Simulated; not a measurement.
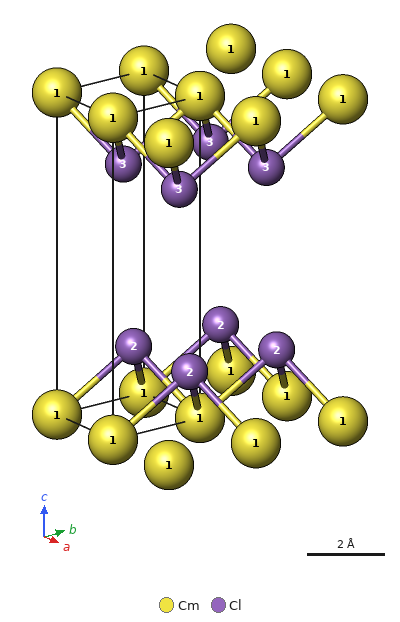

Fig. 1: The starting structure (ball-and-stick view of the cell of the calculation, repeated 2 × 2 × 1, seen slightly off an axis; atoms are numbered from 1 in the order of the input).

**Geometry relaxation of CmCl₂ (part 1 of 2)**

System: CmCl₂ (P-3m1, 3 atoms in the cell).
Method: DFT PBEsol, scalar-relativistic, plane waves, PAW, spin-polarised.

The structure was built on a prototype by a generator; it need not be a known phase. It belongs to a series of runs on one base structure; here: volume × 0.980. Figures and captions count atoms from 1; the log counts them from 0 in places.

Input
```yaml
crystal:
  lattice:
    - [3.7757500822, 0.0, 0.0]
    - [-1.8878750411, 3.2698954895, 0.0]
    - [0.0, 0.0, 8.5930260423]
  atoms:
    - { symbol: Cm, position: [0.0, 0.0, 0.0], spin: 6.96 }
    - { symbol: Cl, position: [0.3333333333, 0.6666666667, 0.192541947] }
    - { symbol: Cl, position: [0.6666666667, 0.3333333333, 0.807458053] }
basis:
  ecutwfc: 420
  ecutrho_ratio: 4
kpoints:
  mp_grid: { grid: [10, 10, 4] }
hamiltonian:
  xc: pbesol
scf:
  occupations: { method: gaussian, width: 0.05 }
output:
  forces: true
  stress: true
  eigenvalues: true
  populations: true
magnetization:
  spin_polarized: true
relax:
  f_tol: 0.01
  max_steps: 40
  cell: { stress_tol: 0.1, fix: [volume] }
```

Command:
```bash
dft run input.yaml --threads 4 --pin off --max-ram 4096MiB --backend cpu --events-out ev --progress --plain --runs-dir out
```

The program's output
```
Cm: projections on atomic orbitals take those of the free atom [Xe 4f14 5d10] 5f7 6s2 6p6 6d1 7s2, of charge +0.00 (hamiltonian.pseudopotentials.projection_atoms); the dataset's partial waves leave at most 1.5e-4 of an orbital's norm unspanned inside its sphere
Engine: dft, aarch64-unknown-linux-gnu
Pseudopotentials: kind: paw
Pseudopotential: Cm, paw, valence charge 18, recommended cutoff 420 eV (normal), Cm.paw
Pseudopotential: Cl, paw, valence charge 7, recommended cutoff 420 eV (normal), Cl.paw
Functional definition: PBEsol
  exchange = pbesol_x
  correlation = pbesol_c
Crystal: 3 atoms, lattice volume = 106.092 Å³
Basis set: ecut = 420 eV, 2069 PW (Γ), exchange–correlation on 54×54×120 points (8 copies of the dense FFT grid, shifted against one another)
Bands: 24, of which v1, the nominal top of the filled ones, is band 16 counted from 1 (15 counted from 0)
Symmetry: 12 space group operations
Space group: P-3m1 (ITA 164), of the structure as read, at distance tolerance 4.7e-5 Å
Magnetic group: BNS 164.85 (UNI 1315), of the structure as read, at distance tolerance 4.7e-5 Å
k-points: 50 of 400
Non-local potential: Cm, projectors of the file, l = 0: 3, l = 1: 2, l = 2: 2, l = 3: 3
Non-local potential: Cl, projectors of the file, l = 0: 2, l = 1: 2, l = 2: 2
PAW form: soft (Blöchl's): semilocal exchange-correlation on the pseudo side does not see the compensation charge
PAW frozen core: Cm, regenerated for the run's functional, and the local potential with it (the file was generated under x = pbe(κ = 0.804, μ = 0.2195149727645171), c = pbe(β = 0.06672455060314922))
PAW frozen core: Cl, regenerated for the run's functional, and the local potential with it (the file was generated under x = pbe(κ = 0.804, μ = 0.2195149727645171), c = pbe(β = 0.06672455060314922))
PAW one-centre angular grid: Cm, 590 points (default); XC on 64 Gauss nodes
PAW one-centre angular grid: Cl, 110 points (default); XC on 64 Gauss nodes
Initial density: superposition of atomic densities (chi_scale 0.1, normalization cell, long waves kept (reshape's long-wave potential 0.76 eV rms))
Starting moments: Σ|m| = 6.96 μB on 1 of 3 sites
Initial wavefunctions: pseudopotential atomic-orbital guess
Functional: x = pbesol(κ = 0.804, μ = 0.12345679012345678), c = pbesol(β = 0.046)
SCF iter   1: F=—  HF=-18126.954487 eV  |F-HF|=—  |Δ(HF+E_count)|=         —  Δρ=5.11e-2 (↑4.79e-2 ↓5.11e-2)  dr2=3.57e1  dr2_m=1.81e-2  M=6.875 μB ∫|m|=6.938 μB  β_m=0.30  ethr=3.10e-3  ⟨swp⟩=6.7  Hψ=12247  notcnv=0
Mixer restart at iter 1: flushing history
preconditioner: auto → none  [metal: Δε(μ)=0.028 eV  Ē_g=7.168 eV  σ=0.050 eV  W_gap=0.31  n_scr=24 (ndim 8)  ℏωp=17.7 eV  f_vac=0.296  D(μ)=4.77/eV (n_scr^D=36)  sad-step TF]
SCF iter   2: F=—  HF=-18123.784328 eV  |F-HF|=—  |Δ(HF+E_count)|=    3.17e0  Δρ=3.18e-2 (↑2.47e-2 ↓3.18e-2)  dr2=1.45e1  dr2_m=3.98e-2  M=6.776 μB ∫|m|=6.823 μB  β_m=0.48  ethr=3.10e-3  ⟨swp⟩=3.0  Hψ=5760  notcnv=0  defer=164
SCF iter   3: F=—  HF=-18120.913577 eV  |F-HF|=—  |Δ(HF+E_count)|=    2.87e0  Δρ=1.05e-2 (↑1.05e-2 ↓9.35e-3)  dr2=3.03e-1  dr2_m=3.60e-2  M=6.697 μB ∫|m|=6.730 μB  β_m=0.50  ethr=3.10e-3  ⟨swp⟩=3.9  Hψ=6351  notcnv=0  defer=186
SCF iter   4: F=—  HF=-18120.793257 eV  |F-HF|=—  |Δ(HF+E_count)|=   1.20e-1  Δρ=5.82e-3 (↑5.82e-3 ↓2.46e-3)  dr2=3.26e-2  dr2_m=1.02e-2  M=6.716 μB ∫|m|=6.750 μB  β_m=0.56  ethr=9.46e-4  ⟨swp⟩=2.1  Hψ=4651  notcnv=0  defer=190
SCF iter   5: F=—  HF=-18120.806365 eV  |F-HF|=—  |Δ(HF+E_count)|=   1.31e-2  Δρ=1.62e-3 (↑1.07e-3 ↓1.62e-3)  dr2=1.90e-2  dr2_m=2.26e-4  M=6.762 μB ∫|m|=6.799 μB  β_m=0.63  ethr=1.02e-4  ⟨swp⟩=2.0  Hψ=5176  notcnv=0  defer=190
SCF iter   6: F=—  HF=-18120.811460 eV  |F-HF|=—  |Δ(HF+E_count)|=   5.10e-3  Δρ=1.13e-3 (↑7.08e-4 ↓1.13e-3)  dr2=2.97e-3  dr2_m=9.57e-5  M=6.777 μB ∫|m|=6.817 μB  β_m=0.69  ethr=5.94e-5  ⟨swp⟩=2.3  Hψ=3808  notcnv=0  defer=190
SCF iter   7: F=—  HF=-18120.816256 eV  |F-HF|=—  |Δ(HF+E_count)|=   4.80e-3  Δρ=6.47e-4 (↑3.40e-4 ↓6.47e-4)  dr2=1.68e-4  dr2_m=2.23e-4  M=6.780 μB ∫|m|=6.823 μB  β_m=0.85  ethr=9.27e-6  ⟨swp⟩=2.0  Hψ=4422  notcnv=0  defer=190
SCF iter   8: F=—  HF=-18120.817868 eV  |F-HF|=—  |Δ(HF+E_count)|=   1.61e-3  Δρ=4.78e-4 (↑1.20e-4 ↓4.78e-4)  dr2=4.09e-4  dr2_m=7.38e-5  M=6.780 μB ∫|m|=6.824 μB  β_m=0.92  ethr=5.24e-7  ⟨swp⟩=2.0  Hψ=4083  notcnv=0  defer=190
SCF iter   9: F=—  HF=-18120.818418 eV  |F-HF|=—  |Δ(HF+E_count)|=   5.50e-4  Δρ=2.06e-4 (↑9.57e-5 ↓2.06e-4)  dr2=1.06e-4  dr2_m=1.41e-5  M=6.780 μB ∫|m|=6.823 μB  β_m=0.96  ethr=5.24e-7  ⟨swp⟩=2.2  Hψ=4319  notcnv=0  defer=190
SCF iter  10: F=—  HF=-18120.818449 eV  |F-HF|=—  |Δ(HF+E_count)|=   3.08e-5  Δρ=8.14e-5 (↑1.67e-5 ↓8.14e-5)  dr2=6.86e-6  dr2_m=1.70e-6  M=6.780 μB ∫|m|=6.823 μB  β_m=0.94  ethr=3.31e-7  ⟨swp⟩=2.0  Hψ=4411  notcnv=0  defer=190
SCF iter  11: F=—  HF=-18120.818457 eV  |F-HF|=—  |Δ(HF+E_count)|=   7.93e-6  Δρ=1.05e-5 (↑5.35e-6 ↓1.05e-5)  dr2=4.77e-8  dr2_m=5.33e-8  M=6.780 μB ∫|m|=6.823 μB  β_m=0.97  ethr=2.14e-8  ⟨swp⟩=2.2  Hψ=4199  notcnv=0  defer=190
SCF iter  12: F=-18120.818457 eV  HF=-18120.818458 eV  |F-HF|=5.94e-8  |Δ(HF+E_count)|=   6.91e-7  Δρ=8.18e-6 (↑2.07e-6 ↓8.18e-6)  dr2=8.43e-8  dr2_m=1.73e-8  M=6.780 μB ∫|m|=6.823 μB  ethr=1.49e-10  ⟨swp⟩=8.7  Hψ=13992  notcnv=0
SCF 1 converged in 12 iterations: F = -18120.818457 eV  dr2 = 8.43e-8
  greatest PAW one-centre occupation: 0.994 electrons in one spin orbital (limit 2), on the Cm atom at site 0 (counted from 0), in its partial waves of l = 0
relax step   1: F+E_penalty+E_count = -18120.81845746 eV  Δ(F+E_penalty+E_count) = +0.000e0 eV  max|allowed force component| = 1.611e-1 eV/Å  Δτ_max = 0.0000 Å  P = +0.742 GPa  Ω = 106.092 Å³  fix = [volume]  reactions: volume +0.742 GPa  (12 SCF iters, dr2 threshold 1.00e-7 eV, accepted)
Basis set: ecut = 420 eV, 2057 PW (Γ), exchange–correlation on 54×54×120 points (8 copies of the dense FFT grid, shifted against one another)
Initial density: handed on by an earlier stage of this run
Starting moments: Σ|m| = 6.96 μB on 1 of 3 sites; this step starts from the density that it was given
Initial wavefunctions: those handed on with the density
iter 1 solved again at ethr=2.95e-5 eV; its pass at ethr=3.10e-3 eV (dr2=9.45e-3 eV) is discarded
SCF iter   1: F=—  HF=-18120.821845 eV  |F-HF|=—  |Δ(HF+E_count)|=         —  Δρ=1.45e-3 (↑1.45e-3 ↓1.23e-3)  dr2=8.96e-3  dr2_m=3.76e-4  M=6.780 μB ∫|m|=6.825 μB  β_m=0.65  ethr=2.95e-5  ⟨swp⟩=1.9  Hψ=11860  notcnv=0
preconditioner: auto → none  [metal: Δε(μ)=0.003 eV  Ē_g=11.527 eV  σ=0.050 eV  W_gap=0.03  n_scr=24 (ndim 8)  ℏωp=19.7 eV  f_vac=0.311  D(μ)=6.28/eV (n_scr^D=50)]
SCF iter   2: F=—  HF=-18120.821399 eV  |F-HF|=—  |Δ(HF+E_count)|=   4.46e-4  Δρ=8.25e-4 (↑6.91e-4 ↓8.25e-4)  dr2=8.30e-3  dr2_m=4.68e-5  M=6.780 μB ∫|m|=6.825 μB  β_m=0.35  ethr=2.80e-5  ⟨swp⟩=2.4  Hψ=4557  notcnv=0
SCF iter   3: F=—  HF=-18120.819392 eV  |F-HF|=—  |Δ(HF+E_count)|=   2.01e-3  Δρ=5.04e-4 (↑5.04e-4 ↓4.15e-4)  dr2=2.60e-4  dr2_m=8.14e-5  M=6.780 μB ∫|m|=6.825 μB  β_m=0.43  ethr=2.59e-5  ⟨swp⟩=2.0  Hψ=3868  notcnv=0
SCF iter   4: F=—  HF=-18120.819394 eV  |F-HF|=—  |Δ(HF+E_count)|=   1.94e-6  Δρ=1.77e-4 (↑1.51e-4 ↓1.77e-4)  dr2=2.28e-5  dr2_m=1.38e-5  M=6.780 μB ∫|m|=6.825 μB  β_m=0.47  ethr=8.14e-7  ⟨swp⟩=2.3  Hψ=3800  notcnv=0
SCF iter   5: F=—  HF=-18120.819407 eV  |F-HF|=—  |Δ(HF+E_count)|=   1.31e-5  Δρ=5.77e-5 (↑4.77e-5 ↓5.77e-5)  dr2=1.90e-6  dr2_m=1.91e-6  M=6.780 μB ∫|m|=6.825 μB  β_m=0.54  ethr=7.12e-8  ⟨swp⟩=2.1  Hψ=3928  notcnv=0
SCF iter   6: F=—  HF=-18120.819410 eV  |F-HF|=—  |Δ(HF+E_count)|=   3.08e-6  Δρ=1.95e-5 (↑1.93e-5 ↓1.95e-5)  dr2=1.77e-7  dr2_m=2.95e-7  M=6.780 μB ∫|m|=6.825 μB  β_m=0.62  ethr=5.93e-9  ⟨swp⟩=2.0  Hψ=4002  notcnv=0
SCF iter   7: F=—  HF=-18120.819410 eV  |F-HF|=—  |Δ(HF+E_count)|=   5.21e-7  Δρ=1.09e-5 (↑5.22e-6 ↓1.09e-5)  dr2=2.94e-8  dr2_m=5.67e-8  M=6.780 μB ∫|m|=6.825 μB  β_m=0.81  ethr=5.54e-10  ⟨swp⟩=2.0  Hψ=4017  notcnv=0
SCF iter   8: F=—  HF=-18120.819411 eV  |F-HF|=—  |Δ(HF+E_count)|=   2.34e-7  Δρ=4.89e-6 (↑1.77e-6 ↓4.89e-6)  dr2=1.56e-8  dr2_m=1.00e-8  M=6.780 μB ∫|m|=6.825 μB  β_m=0.91  ethr=9.19e-11  ⟨swp⟩=2.0  Hψ=4019  notcnv=0
SCF iter   9: F=—  HF=-18120.819411 eV  |F-HF|=—  |Δ(HF+E_count)|=   5.87e-8  Δρ=2.66e-6 (↑3.88e-7 ↓2.66e-6)  dr2=7.63e-9  dr2_m=1.76e-9  M=6.780 μB ∫|m|=6.825 μB  β_m=0.95  ethr=4.88e-11  ⟨swp⟩=2.0  Hψ=3962  notcnv=0
SCF iter  10: F=-18120.819411 eV  HF=-18120.819411 eV  |F-HF|=4.46e-9  |Δ(HF+E_count)|=   2.73e-8  Δρ=2.27e-6 (↑3.59e-7 ↓2.27e-6)  dr2=6.42e-9  dr2_m=1.15e-9  M=6.780 μB ∫|m|=6.825 μB  ethr=2.38e-11  ⟨swp⟩=1.5  Hψ=6930  notcnv=0
the search or the solves at the SCF's close seem to have found levels that the self-consistency loop had missed (the run counts 1). By its estimate they hold under 1e-12 electrons; where the run keeps them, the occupations were computed again with them
SCF 2 converged in 10 iterations: F = -18120.819411 eV  dr2 = 6.42e-9
relax step   2: F+E_penalty+E_count = -18120.81941081 eV  Δ(F+E_penalty+E_count) = -9.533e-4 eV  max|allowed force component| = 1.470e-1 eV/Å  Δτ_max = 0.0521 Å  P = -0.476 GPa  Ω = 106.092 Å³  energy of the carried Pulay correction = +1.753e-17 eV  fix = [volume]  reactions: volume -0.476 GPa  (10 SCF iters, dr2 threshold 3.00e-7 eV, accepted)
iter 1 solved again at ethr=5.67e-6 eV; its pass at ethr=3.10e-3 eV (dr2=1.81e-3 eV) is discarded
SCF iter   1: F=—  HF=-18120.823622 eV  |F-HF|=—  |Δ(HF+E_count)|=         —  Δρ=5.93e-4 (↑5.93e-4 ↓5.29e-4)  dr2=1.68e-3  dr2_m=4.19e-5  M=6.780 μB ∫|m|=6.825 μB  β_m=0.65  ethr=5.67e-6  ⟨swp⟩=2.1  Hψ=11926  notcnv=0
preconditioner: auto → none  [metal: Δε(μ)=0.003 eV  Ē_g=11.570 eV  σ=0.050 eV  W_gap=0.03  n_scr=24 (ndim 8)  ℏωp=19.7 eV  f_vac=0.316  D(μ)=6.17/eV (n_scr^D=50)]
SCF iter   2: F=—  HF=-18120.823507 eV  |F-HF|=—  |Δ(HF+E_count)|=   1.15e-4  Δρ=3.47e-4 (↑2.91e-4 ↓3.47e-4)  dr2=1.39e-3  dr2_m=1.06e-5  M=6.780 μB ∫|m|=6.825 μB  β_m=0.35  ethr=5.24e-6  ⟨swp⟩=2.2  Hψ=3637  notcnv=0
SCF iter   3: F=—  HF=-18120.823171 eV  |F-HF|=—  |Δ(HF+E_count)|=   3.36e-4  Δρ=2.13e-4 (↑2.13e-4 ↓1.68e-4)  dr2=4.23e-5  dr2_m=1.37e-5  M=6.780 μB ∫|m|=6.825 μB  β_m=0.45  ethr=4.35e-6  ⟨swp⟩=2.0  Hψ=3305  notcnv=0
SCF iter   4: F=—  HF=-18120.823175 eV  |F-HF|=—  |Δ(HF+E_count)|=   4.26e-6  Δρ=7.61e-5 (↑5.55e-5 ↓7.61e-5)  dr2=5.20e-6  dr2_m=2.19e-6  M=6.780 μB ∫|m|=6.825 μB  β_m=0.49  ethr=1.32e-7  ⟨swp⟩=2.5  Hψ=3921  notcnv=0
SCF iter   5: F=—  HF=-18120.823181 eV  |F-HF|=—  |Δ(HF+E_count)|=   5.52e-6  Δρ=2.92e-5 (↑2.14e-5 ↓2.92e-5)  dr2=1.77e-7  dr2_m=5.63e-7  M=6.780 μB ∫|m|=6.825 μB  β_m=0.65  ethr=1.63e-8  ⟨swp⟩=2.0  Hψ=3874  notcnv=0
SCF iter   6: F=—  HF=-18120.823182 eV  |F-HF|=—  |Δ(HF+E_count)|=   1.54e-6  Δρ=1.92e-5 (↑4.72e-6 ↓1.92e-5)  dr2=3.98e-7  dr2_m=8.04e-8  M=6.780 μB ∫|m|=6.825 μB  β_m=0.74  ethr=5.54e-10  ⟨swp⟩=2.0  Hψ=3963  notcnv=0
SCF iter   7: F=—  HF=-18120.823183 eV  |F-HF|=—  |Δ(HF+E_count)|=   9.68e-7  Δρ=9.22e-6 (↑5.44e-6 ↓9.22e-6)  dr2=2.38e-8  dr2_m=4.56e-8  M=6.780 μB ∫|m|=6.825 μB  β_m=0.87  ethr=5.54e-10  ⟨swp⟩=2.0  Hψ=4019  notcnv=0
SCF iter   8: F=—  HF=-18120.823184 eV  |F-HF|=—  |Δ(HF+E_count)|=   4.05e-7  Δρ=4.22e-6 (↑1.71e-6 ↓4.22e-6)  dr2=5.21e-9  dr2_m=8.09e-9  M=6.780 μB ∫|m|=6.825 μB  β_m=0.93  ethr=7.43e-11  ⟨swp⟩=3.1  Hψ=5309  notcnv=0
SCF iter   9: F=-18120.823184 eV  HF=-18120.823184 eV  |F-HF|=1.46e-8  |Δ(HF+E_count)|=   4.96e-8  Δρ=3.69e-6 (↑4.68e-7 ↓3.69e-6)  dr2=1.91e-8  dr2_m=2.69e-9  M=6.780 μB ∫|m|=6.825 μB  ethr=1.63e-11  ⟨swp⟩=1.6  Hψ=8249  notcnv=0
the search or the solves at the SCF's close seem to have found levels that the self-consistency loop had missed (the run counts 1). By its estimate they hold under 1e-12 electrons; where the run keeps them, the occupations were computed again with them
SCF 3 converged in 9 iterations: F = -18120.823184 eV  dr2 = 1.91e-8
relax step   3: F+E_penalty+E_count = -18120.82318378 eV  Δ(F+E_penalty+E_count) = -3.773e-3 eV  max|allowed force component| = 7.335e-3 eV/Å  Δτ_max = 0.0220 Å  P = +0.038 GPa  Ω = 106.092 Å³  energy of the carried Pulay correction = -1.315e-17 eV  fix = [volume]  reactions: volume +0.038 GPa  (9 SCF iters, dr2 threshold 3.00e-7 eV, accepted)
iter 1 solved again at ethr=1.47e-7 eV; its pass at ethr=3.10e-3 eV (dr2=4.70e-5 eV) is discarded
SCF iter   1: F=—  HF=-18120.823364 eV  |F-HF|=—  |Δ(HF+E_count)|=         —  Δρ=1.81e-4 (↑1.80e-4 ↓1.81e-4)  dr2=4.21e-5  dr2_m=2.26e-5  M=6.780 μB ∫|m|=6.825 μB  β_m=0.65  ethr=1.47e-7  ⟨swp⟩=3.0  Hψ=13872  notcnv=0
preconditioner: auto → none  [metal: Δε(μ)=0.002 eV  Ē_g=11.579 eV  σ=0.050 eV  W_gap=0.02  n_scr=24 (ndim 8)  ℏωp=19.7 eV  f_vac=0.315  D(μ)=6.22/eV (n_scr^D=50)]
SCF iter   2: F=—  HF=-18120.823387 eV  |F-HF|=—  |Δ(HF+E_count)|=   2.22e-5  Δρ=9.08e-5 (↑8.68e-5 ↓9.08e-5)  dr2=6.06e-6  dr2_m=6.75e-6  M=6.780 μB ∫|m|=6.825 μB  β_m=0.49  ethr=1.32e-7  ⟨swp⟩=2.0  Hψ=4013  notcnv=0
SCF iter   3: F=—  HF=-18120.823388 eV  |F-HF|=—  |Δ(HF+E_count)|=   1.19e-6  Δρ=6.07e-5 (↑3.84e-5 ↓6.07e-5)  dr2=1.58e-6  dr2_m=2.19e-6  M=6.780 μB ∫|m|=6.825 μB  β_m=0.56  ethr=1.89e-8  ⟨swp⟩=2.0  Hψ=3861  notcnv=0
SCF iter   4: F=—  HF=-18120.823392 eV  |F-HF|=—  |Δ(HF+E_count)|=   3.85e-6  Δρ=3.13e-5 (↑1.41e-5 ↓3.13e-5)  dr2=1.04e-6  dr2_m=4.47e-7  M=6.780 μB ∫|m|=6.825 μB  β_m=0.67  ethr=4.93e-9  ⟨swp⟩=2.0  Hψ=4008  notcnv=0
SCF iter   5: F=—  HF=-18120.823394 eV  |F-HF|=—  |Δ(HF+E_count)|=   2.36e-6  Δρ=2.44e-5 (↑2.44e-5 ↓1.54e-5)  dr2=7.10e-7  dr2_m=3.36e-7  M=6.780 μB ∫|m|=6.825 μB  β_m=0.65  ethr=3.25e-9  ⟨swp⟩=2.0  Hψ=4019  notcnv=0
SCF iter   6: F=—  HF=-18120.823394 eV  |F-HF|=—  |Δ(HF+E_count)|=   4.11e-7  Δρ=1.52e-5 (↑4.93e-6 ↓1.52e-5)  dr2=2.05e-7  dr2_m=8.53e-8  M=6.780 μB ∫|m|=6.825 μB  β_m=0.81  ethr=2.22e-9  ⟨swp⟩=2.1  Hψ=3688  notcnv=0
SCF iter   7: F=—  HF=-18120.823395 eV  |F-HF|=—  |Δ(HF+E_count)|=   8.23e-7  Δρ=2.55e-6 (↑1.10e-6 ↓2.55e-6)  dr2=7.66e-9  dr2_m=1.68e-9  M=6.780 μB ∫|m|=6.825 μB  β_m=0.82  ethr=6.40e-10  ⟨swp⟩=2.0  Hψ=4019  notcnv=0
SCF iter   8: F=-18120.823395 eV  HF=-18120.823395 eV  |F-HF|=1.79e-9  |Δ(HF+E_count)|=   1.30e-8  Δρ=1.03e-6 (↑7.17e-7 ↓1.03e-6)  dr2=2.66e-9  dr2_m=2.35e-10  M=6.780 μB ∫|m|=6.825 μB  ethr=2.39e-11  ⟨swp⟩=2.1  Hψ=8439  notcnv=0
SCF 4 converged in 8 iterations: F = -18120.823395 eV  dr2 = 2.66e-9
relax step   4: F+E_penalty+E_count = -18120.82339532 eV  Δ(F+E_penalty+E_count) = -2.115e-4 eV  max|allowed force component| = 2.008e-3 eV/Å  Δτ_max = 0.0000 Å  P = +0.048 GPa  Ω = 106.092 Å³  energy of the carried Pulay correction = +1.753e-17 eV  fix = [volume]  reactions: volume +0.048 GPa  (8 SCF iters, dr2 threshold 2.61e-8 eV, accepted)
Basis set: ecut = 420 eV, 2045 PW (Γ), exchange–correlation on 54×54×120 points (8 copies of the dense FFT grid, shifted against one another)
iter 1 solved again at ethr=8.47e-7 eV; its pass at ethr=3.10e-3 eV (dr2=2.71e-4 eV) is discarded
```

A run of the PBEsol fixed-volume relaxation behind this (3 atoms in its input) needed 30 s of wall time on 4 threads of Arm Neoverse V1, with a peak memory of 0.56 GiB. The host was shared, so the time is rough. The program was a development build.
